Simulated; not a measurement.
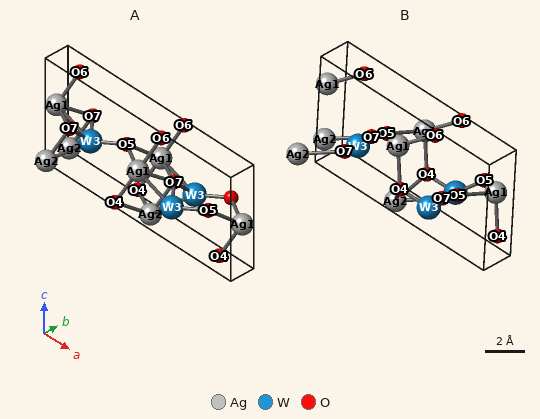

Two geometries of a crystal of Ag$_{2}$WO$_{4}$ (built on the Zr2FeS4-8 type type), drawn at one scale. One is the start of a relaxation, the other its converged end. Style: ball-and-stick. Shown: the conventional cell (2 times the calculation's cell), slightly off an axis. Lengths and directions refer to the drawn axes.

The calculation used DFT, PBEsol, plane waves, PAW. (plane-wave cutoff 420 eV; k-point mesh 6 × 6 × 4; occupations fermi dirac; smearing width 0.03 eV; no spin polarisation; cell and atoms relaxed; force threshold 0.01 eV/Å; at most 120 steps)

Which one is relaxed?

Structure B is the relaxed one. The atom that moves furthest relative to the cell is O7 (1.36 Å roughly along [1 0 −3]). Largest moves by element: O 1.36 Å, Ag 1.08 Å, W 0.50 Å. The volume changes by +11.9 %, with a 11.883 → 10.788 Å (−9.2 %), b 3.265 → 3.820 Å (+17.0 %), c 5.593 → 5.724 Å (+2.3 %), β 117.9° → 114.6°. Near-neighbour distances that change, for instance: Ag2–O6 4.357 → 2.311 Å, Ag1–O7 2.298 → 4.030 Å, W3–O4 3.203 → 1.841 Å, Ag2–O6 (another image) 2.308 → 3.630 Å. New bonds form, among them: Ag2–O6 (another periodic image) (4.36 → 2.31 Å), W3–O4 (3.20 → 1.84 Å). Bonds break, among them: Ag1–O7 (2.30 → 4.03 Å), Ag2–O6 (2.31 → 3.63 Å). Among the angles between lasting bonds that change: O4–Ag1–O6 179.1° → 106.4°, O7–W3–O7 111.5° → 173.9°, W3–O7–W3 111.5° → 173.9°. The space group stays Cm (No. 8). After 26 accepted moves (30 points after the start) the energy has fallen by 971 meV per atom. The largest force component goes from 5 to 0.0012 eV/Å. Pressure: −3.46 GPa at the start and 0.00 GPa at the end. The line search rejected the trial step at point 28 of the run. At 3 points the geometry stayed and the basis and grid were re-selected for the new cell (energy shift of 25.0 meV per atom at most each time). Cost: 2.6 min on 4 threads of Arm Neoverse V1, with other jobs on the host, peak memory 0.55 GiB.
